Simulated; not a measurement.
Single-point calculation of ZnSe

ZnSe (slab, 4 atoms in the cell), computed with DFT PBE+D3(BJ), scalar-relativistic, plane waves, PAW, PAW set soft_1, no spin polarisation.

Figures and captions count atoms from 1; the log counts them from 0 in places.

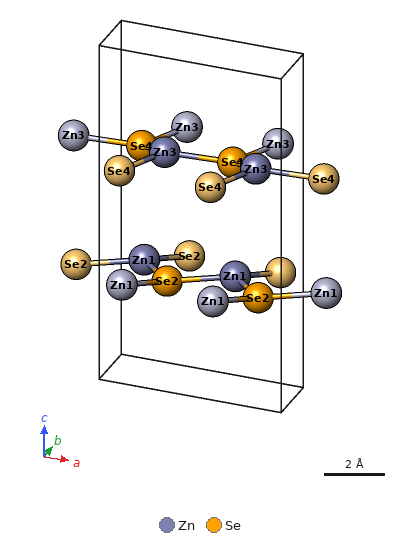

*The input geometry (ball-and-stick view of the 2 × 1 repeat of the cell, with the vacuum cut short, seen slightly off an axis; neighbours outside the cell are drawn fainter; atoms are numbered from 1 in the order of the input).*

Near neighbours in the crystal (not all of them lie inside the picture): Zn has 3 Se at 2.36 Å; Se has 3 Zn at 2.36 Å.

**Input file**
```yaml
crystal:
  lattice:
    - [4.0653986878, 0.0, 0.0]
    - [-2.0326993439, 3.5207385402, 0.0]
    - [0.0, 0.0, 18.0124955891]
  atoms:
    - { symbol: Zn, position: [0.3333333333, 0.6666666667, 0.2640526834] }
    - { symbol: Se, position: [0.6666666667, 0.3333333333, 0.2498265705] }
    - { symbol: Zn, position: [0.6666666667, 1.2222222222, 0.5031227097] }
    - { symbol: Se, position: [0.3333333333, 1.5555555556, 0.4888965969] }
basis:
  ecutwfc: 420
kpoints:
  mp_grid: { grid: [9, 9, 1] }
hamiltonian:
  xc: pbe
  pseudopotentials: { kind: paw, paw: { folder: soft_1 } }
  dispersion: d3bj
scf:
  occupations: { method: gaussian, width: 0.05 }
output:
  forces: true
  eigenvalues: true
efield:
  axis: 3
  dipole_correction: true
  ramp_width: 0.04
```

Machine: 1 thread of Arm Neoverse V1, 24 GiB of memory available, shared host.

Run as:
```bash
dft run input.yaml --threads 1 --pin off --max-ram 3072MiB --backend cpu --events-out ev --progress --plain --runs-dir out
```

**Log**
```
Engine: dft, aarch64-unknown-linux-gnu
Pseudopotentials: kind: paw
Pseudopotential: Zn, paw, valence charge 12, recommended cutoff 420 eV (normal), [file]
Pseudopotential: Se, paw, valence charge 16, recommended cutoff 420 eV (normal), [file]
Functional definition: PBE
  parameter kappa = 0.804
  parameter beta = 0.06672455060314922
  exchange = pbe_x(kappa = kappa, mu = beta*pi^2/3)
  correlation = pbe_c(beta = beta)
Crystal: 4 atoms, lattice volume = 257.817 Å³
Basis set: ecut = 420 eV, 5017 PW (Γ), exchange–correlation on 60×60×250 points (8 copies of the dense FFT grid, shifted against one another)
Bands: 34, of which v1, the nominal top of the filled ones, is band 28 counted from 1 (27 counted from 0)
Symmetry: 1 space group operations
Space group: P1 (ITA 1), of the structure as read, at distance tolerance 6.4e-5 Å
k-points: 41 of 81 (time reversal used)
Non-local potential: Zn, projectors of the file, l = 0: 2, l = 1: 2, l = 2: 3, l = 3: 1
Non-local potential: Se, projectors of the file, l = 0: 2, l = 1: 2, l = 2: 3, l = 3: 1
PAW form: soft (Blöchl's): semilocal exchange-correlation on the pseudo side does not see the compensation charge
PAW one-centre angular grid: Zn, 590 points (default); XC on 64 Gauss nodes
PAW one-centre angular grid: Se, 590 points (default); XC on 64 Gauss nodes
Initial density: superposition of atomic densities (neutral atoms: chi_scale 0, normalization atom)
Initial wavefunctions: pseudopotential atomic-orbital guess
Functional: x = pbe(κ = 0.804, μ = 0.2195149727645171), c = pbe(β = 0.06672455060314922)
SCF iter   1: F=—  HF=-17579.749513 eV  |F-HF|=—  |Δ(HF+E_count)|=         —  Δρ=2.50e-2  dr2=2.86e0  ethr=3.10e-3  p=-0.000 e·Å  D=-8.75e-7 V/Å  ΔV_dip=0.00 eV  dr2_dipole=6.88e-2  V_vac-E_F(+/−)=5.44/5.44 eV  ⟨swp⟩=8.4  Hψ=7006  notcnv=0
efield: sawtooth ramp at fractional position 0.8565 (placed from the atoms, in the widest stretch of the axis that holds none; the zero of the levels goes with the place), width 0.0400; the density the first Hamiltonian is built on has a dipole p = -0.000 e·Å; the dipole correction subtracts the counter field D = -8.75e-7 V/Å, which shifts the + side's vacuum level by +0.00 eV against the − side's; the planar-averaged density in the ramp window peaks in size at 8.3e-7 e/Å³
preconditioner: auto → Resta (q_TF=auto, 2.115 Å⁻¹)  ε∞=2.9  [insulator: Δε(μ)=2.062 eV  Ē_g=10.039 eV  σ=0.050 eV  W_gap=1.00  n_scr=54 (ndim 8)  ℏωp=13.9 eV  f_vac=0.564  D(μ)=0.00/eV (n_scr^D=0)  ε∞_Penn≈2.9  vacuum switching on, ρ_ref=7.3e-3 e/Å³]
SCF iter   2: F=—  HF=-17578.957155 eV  |F-HF|=—  |Δ(HF+E_count)|=   7.92e-1  Δρ=1.40e-2  dr2=3.31e-1  ethr=3.10e-3  p=0.087 e·Å  D=6.12e-2 V/Å  ΔV_dip=-1.10 eV  dr2_dipole=7.53e-5  V_vac-E_F(+/−)=4.62/5.73 eV  ⟨swp⟩=3.0  Hψ=2720  notcnv=0  defer=74
SCF iter   3: F=—  HF=-17578.873485 eV  |F-HF|=—  |Δ(HF+E_count)|=   8.37e-2  Δρ=5.54e-3  dr2=8.86e-2  ethr=5.91e-4  p=0.092 e·Å  D=6.43e-2 V/Å  ΔV_dip=-1.16 eV  dr2_dipole=1.84e-8  V_vac-E_F(+/−)=4.43/5.59 eV  ⟨swp⟩=2.0  Hψ=2552  notcnv=0  defer=73
SCF iter   4: F=—  HF=-17578.861118 eV  |F-HF|=—  |Δ(HF+E_count)|=   1.24e-2  Δρ=3.05e-3  dr2=1.28e-2  ethr=1.58e-4  p=0.092 e·Å  D=6.43e-2 V/Å  ΔV_dip=-1.16 eV  dr2_dipole=1.93e-7  V_vac-E_F(+/−)=4.40/5.56 eV  ⟨swp⟩=2.4  Hψ=2171  notcnv=0  defer=73
SCF iter   5: F=—  HF=-17578.863634 eV  |F-HF|=—  |Δ(HF+E_count)|=   2.52e-3  Δρ=5.91e-4  dr2=8.21e-4  ethr=2.29e-5  p=0.094 e·Å  D=6.60e-2 V/Å  ΔV_dip=-1.19 eV  dr2_dipole=6.51e-6  V_vac-E_F(+/−)=4.36/5.55 eV  ⟨swp⟩=2.1  Hψ=2292  notcnv=0  defer=71
SCF iter   6: F=—  HF=-17578.863737 eV  |F-HF|=—  |Δ(HF+E_count)|=   1.03e-4  Δρ=1.36e-4  dr2=5.55e-5  ethr=1.47e-6  p=0.094 e·Å  D=6.59e-2 V/Å  ΔV_dip=-1.19 eV  dr2_dipole=1.13e-7  V_vac-E_F(+/−)=4.35/5.54 eV  ⟨swp⟩=2.0  Hψ=2471  notcnv=0  defer=71
SCF iter   7: F=—  HF=-17578.863780 eV  |F-HF|=—  |Δ(HF+E_count)|=   4.31e-5  Δρ=7.28e-5  dr2=7.62e-6  ethr=9.91e-8  p=0.094 e·Å  D=6.59e-2 V/Å  ΔV_dip=-1.19 eV  dr2_dipole=3.62e-7  V_vac-E_F(+/−)=4.35/5.53 eV  ⟨swp⟩=2.1  Hψ=2258  notcnv=0  defer=71
SCF iter   8: F=—  HF=-17578.863789 eV  |F-HF|=—  |Δ(HF+E_count)|=   8.22e-6  Δρ=4.22e-5  dr2=2.62e-6  ethr=1.36e-8  p=0.094 e·Å  D=6.62e-2 V/Å  ΔV_dip=-1.19 eV  dr2_dipole=3.34e-8  V_vac-E_F(+/−)=4.34/5.53 eV  ⟨swp⟩=2.0  Hψ=2266  notcnv=0  defer=71
SCF iter   9: F=—  HF=-17578.863789 eV  |F-HF|=—  |Δ(HF+E_count)|=   1.98e-7  Δρ=2.62e-5  dr2=9.35e-7  ethr=4.68e-9  p=0.094 e·Å  D=6.62e-2 V/Å  ΔV_dip=-1.19 eV  dr2_dipole=7.24e-9  V_vac-E_F(+/−)=4.34/5.53 eV  ⟨swp⟩=2.0  Hψ=1979  notcnv=0  defer=71
SCF iter  10: F=-17578.863789 eV  HF=-17578.863789 eV  |F-HF|=1.12e-8  |Δ(HF+E_count)|=   3.62e-7  Δρ=3.25e-6  dr2=2.28e-8  ethr=1.79e-10  p=0.094 e·Å  D=6.62e-2 V/Å  ΔV_dip=-1.19 eV  dr2_dipole=6.34e-10  V_vac-E_F(+/−)=4.34/5.53 eV  ⟨swp⟩=11.3  Hψ=7609  notcnv=0
SCF 1 converged in 10 iterations: F = -17578.863789 eV  dr2 = 2.28e-8
  greatest PAW one-centre occupation: 1.000 electrons in one spin orbital (limit 2), on the Se atom at site 3 (counted from 0), in its partial waves of l = 2
```

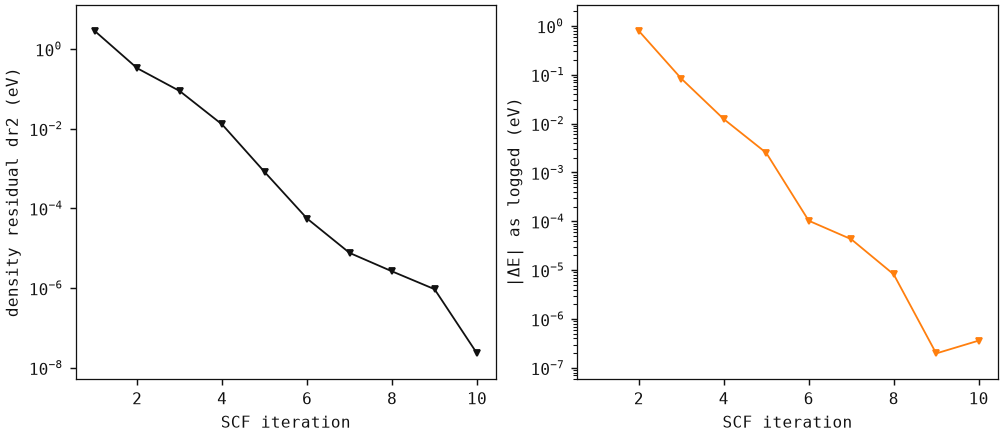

*Convergence of the self-consistent field: density residual dr2 and size of the energy change against the SCF iteration.*

The residual falls at every step.

```
SCF converged after 10 iterations
Free energy (F): -17578.863789 eV
Harris-Foulkes:  -17578.863789 eV  (|F-HF|=1.12e-8)
Internal energy: -17578.863789 eV  (E = F + TS)
E sigma→0 (E₀):  -17578.863789 eV
Fermi energy:    -0.735691 eV
Dipole field:    D = 0.066180 V/Å  (p = 0.094292 e·Å, saw-weighted, corrected)
Work function:   Φ+ = 4.3415 eV   Φ− = 5.5336 eV
Levels:          The Fermi level and band energies are counted from a zero that moves with the ramp; work functions are not
--- Per-component energies (eV) ---
  E_band       = -1206.717405
  E_kinetic    = 514.495163
  E_local      = -30943.092228  (includes V_loc(G=0)·N_el)
  E_nonlocal   = 931.363212
  E_hartree    = 14893.690879
  E_xc         = -325.394746
  E_vxc        = -280.344297  (∫ρ·V_xc dr)
  E_paw        = -8055.846645  (= ΣΔE_a)
  E_vpaw       = -1216.592069  (= ΣTr[D̂ρ^β])
  E_aug_tail   = -0.001276  (compensation charges beyond the density's cutoff)
  E_efield     = 0.003120  (sawtooth field / dipole correction)
  E_vefield    = 0.074074  (∫n·V_field dr)
  E_ewald      = 5406.627573
  E_disp       = -0.708840  (pairwise vdW)
  E_smearing   = -0.000000  (= −TS)
  E_closure    = -0.000000  (closes the sum)
  Σ components = -17578.863789   (vs F -17578.863789, Δ=0.00e0)
--- Forces (eV/Å), atoms counted from 1 ---
  atom   1  Zn     0.00253495    -0.00702831     0.11106330
  atom   2  Se     0.00922085    -0.00951542     0.04343751
  atom   3  Zn     0.00013821     0.00320279    -0.08156683
  atom   4  Se    -0.01189313     0.01333980    -0.07293204
  max |Σ_I F_I| component: 1.94e-6 eV/Å
--- Band table (eV; the first three rows and the last of 41) ---
  k-point 0: bands = ["-48.2864", "-48.2864", "-48.1900", "-48.1897", "-48.1639", "-47.6342", "-47.6342", "-47.5352", "-47.5349", "-47.5082", "-14.2549", "-13.6039", "-8.3369", "-8.3365", "-7.8950", "-7.8946", "-7.8266", "-7.6915", "-7.6915", "-7.2486", "-7.2481", "-7.1796", "-3.6862", "-2.7388", "-2.0154", "-2.0136", "-1.3676", "-1.3656", "-0.1064", "0.5679", "2.9757", "4.2397", "4.5702", "4.6421"]
  k-point 1: bands = ["-48.2864", "-48.2864", "-48.1900", "-48.1897", "-48.1639", "-47.6343", "-47.6342", "-47.5352", "-47.5349", "-47.5081", "-14.1929", "-13.5419", "-8.3349", "-8.3102", "-7.9092", "-7.8960", "-7.8181", "-7.6894", "-7.6652", "-7.2631", "-7.2493", "-7.1713", "-3.5925", "-2.9711", "-2.5769", "-2.2302", "-2.2101", "-1.5634", "0.6905", "1.3852", "3.1002", "4.2995", "4.3834", "4.7048"]
  k-point 2: bands = ["-48.2865", "-48.2863", "-48.1901", "-48.1897", "-48.1638", "-47.6343", "-47.6341", "-47.5352", "-47.5349", "-47.5080", "-14.0280", "-13.3771", "-8.3149", "-8.2407", "-7.9407", "-7.8984", "-7.7995", "-7.6692", "-7.5957", "-7.2946", "-7.2516", "-7.1530", "-4.3065", "-3.6956", "-3.1513", "-2.6569", "-2.2817", "-2.0088", "1.5091", "2.2128", "3.2039", "4.0352", "4.4505", "4.8198"]
  k-point 40: bands = ["-48.2866", "-48.2863", "-48.1901", "-48.1898", "-48.1637", "-47.6344", "-47.6341", "-47.5352", "-47.5349", "-47.5079", "-13.7171", "-13.0662", "-8.2110", "-8.0977", "-7.9798", "-7.9038", "-7.7448", "-7.5649", "-7.4519", "-7.3335", "-7.2578", "-7.0993", "-5.8567", "-5.2193", "-3.6347", "-2.9888", "-2.4843", "-1.7169", "2.0047", "2.6867", "2.8042", "3.4425", "5.0077", "5.8128"]
```

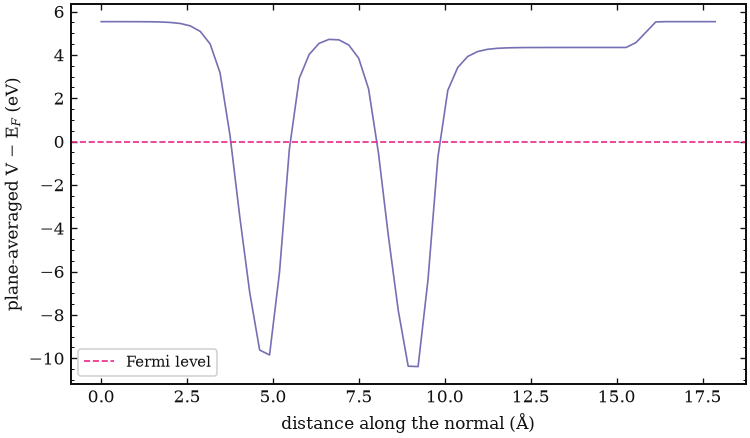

*Plane average of the electrostatic potential energy of an electron across the cell, from the Fermi level.*

The vacuum level lies 4.34 eV above the Fermi level on the upper side and 5.53 eV on the lower.

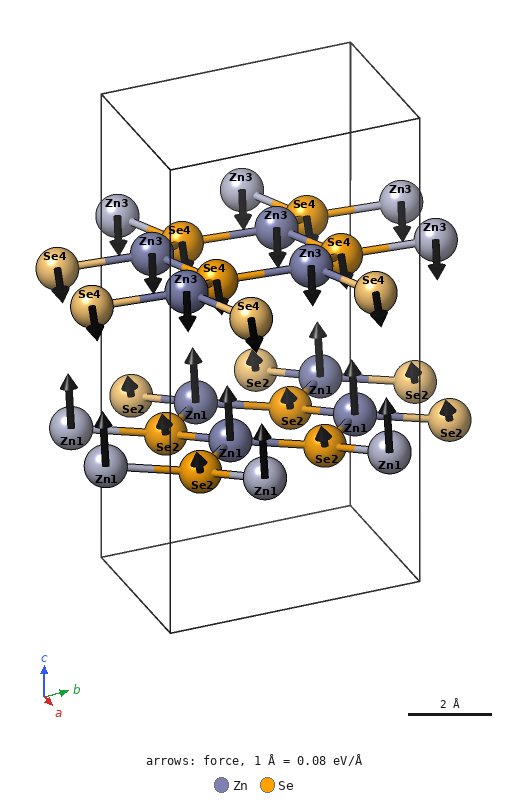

*Forces on the atoms as black arrows (ball-and-stick view of the 2 × 2 repeat of the cell, with the vacuum cut short, seen slightly off an axis; neighbours outside the cell are drawn fainter; atoms are numbered from 1 in the order of the input).*

The largest act on Zn1 (0.11 eV/Å); Zn3 (0.08 eV/Å); Se4 (0.08 eV/Å); Se2 (0.05 eV/Å). The geometry is not a stationary point of this energy.

**Key numbers**

```csv
quantity,value
outcome,converged
electrons treated,56
free energy,−17578.8638 eV
"work function, top face",4.34 eV
"work function, bottom face",5.53 eV
Fermi energy,−0.736 eV
gap on the k-point mesh,1.26 eV
work function (upper face),4.34 eV
largest force (length of the vector),0.111 eV/Å
wall time,51 s
peak memory,0.57 GiB
```
